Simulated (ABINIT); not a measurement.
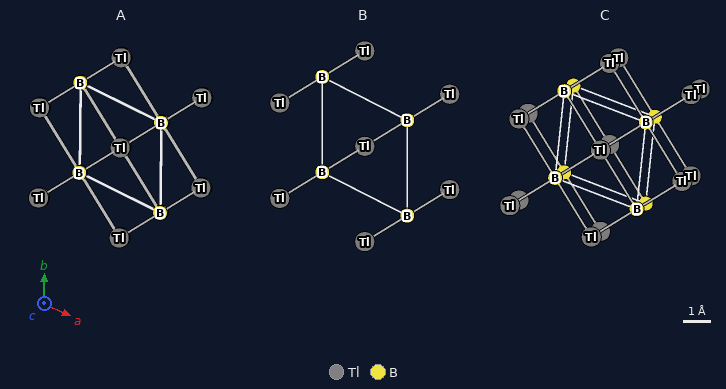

3 geometries from one relaxation of crystalline TlB (a generated structure, set up in I4/mmm), in shuffled order. The picture is a ball-and-stick view of the cell of the calculation, seen along the c axis.

The run lets cell and atoms move.

The calculation used Kohn-Sham DFT of a periodic cell, PBEsol, JTH PAW PBE v2.0 (ABINIT 10.8.3). Set-up: plane-wave cutoff 598.7 eV; k-point mesh 7 × 7 × 7; occupations fermi-dirac; smearing width 0.05 eV; no spin polarisation.

Put them in the order of the run, from the start to the converged end.

B, A, C. They are steps 0, 4, 12, at +0.424 eV per cell of the calculation, +0.221 eV per cell of the calculation relative to the last. After 12 geometry steps the energy has fallen by 0.424 eV per cell of the calculation. All forces vanish by symmetry, so only the cell relaxes. The pressure goes from −7.17 to 0.00 GPa. The atoms keep their places relative to the cell (all moves are under 0.005 Å). The drawn cell changes as follows: a = b = c 3.824 → 3.586 Å (−6.2 %), α 112.0° → 119.0°, β 112.0° → 119.0°, γ 104.4° → 91.7°; the volume changes by −22.8 %. Among the contacts that change: B–Tl 3.023 → 2.572 Å, B–Tl 2.343 → 2.499 Å. The space group stays I4/mmm (No. 139). Cost: 6.7 min on 1 thread of Arm Neoverse V2 (shared host), peak memory 0.15 GiB.
